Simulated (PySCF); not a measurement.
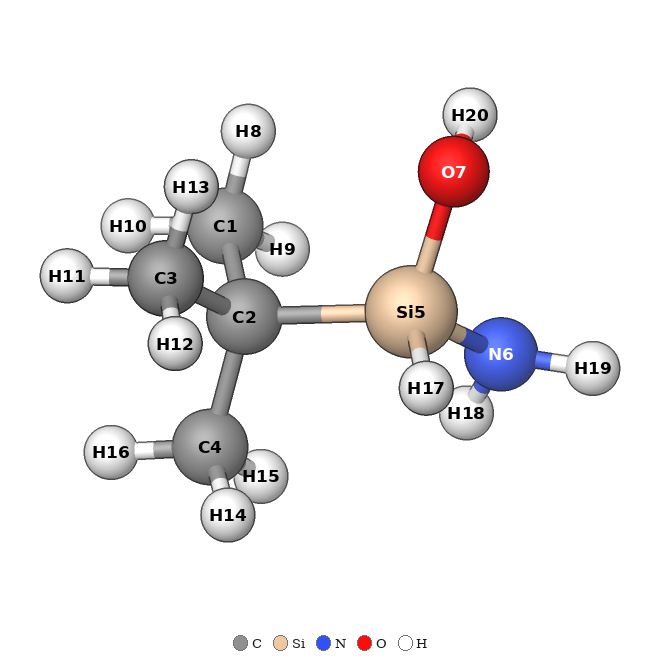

Computed geometry: PBE0-D3(BJ)/def2-SVP optimisation. No frequency run is at hand to confirm it as a minimum. Properties computed with B3LYP/pcJ-1 indirect spin-spin coupling, non-relativistic, gas phase (PySCF 2.14.0). Isotopes: 13C, 1H, 15N, 17O, 29Si.

Give the spin–spin coupling constants of these pairs, with the number of bonds between them: C2/Si5, Si5/N6, C2/N6, Si5/H9, Si5/H8, Si5/H13.

| pair | bonds apart | J (Hz) |
| --- | --- | --- |
| C2, Si5 | 1 | −66.4 |
| Si5, N6 | 1 | 12.8 |
| C2, N6 | 2 | −3.7 |
| Si5, H9 | 3 | −2.6 |
| Si5, H8 | 3 | −2.5 |
| Si5, H13 | 3 | −3.2 |

The B3LYP/pcJ-1 indirect spin-spin coupling run behind this (20 atoms in its input) took 2.7 min of wall time on one thread of Arm Neoverse V2, with a peak memory of 1.4 GiB. The host was shared with other jobs, which can slow a run.
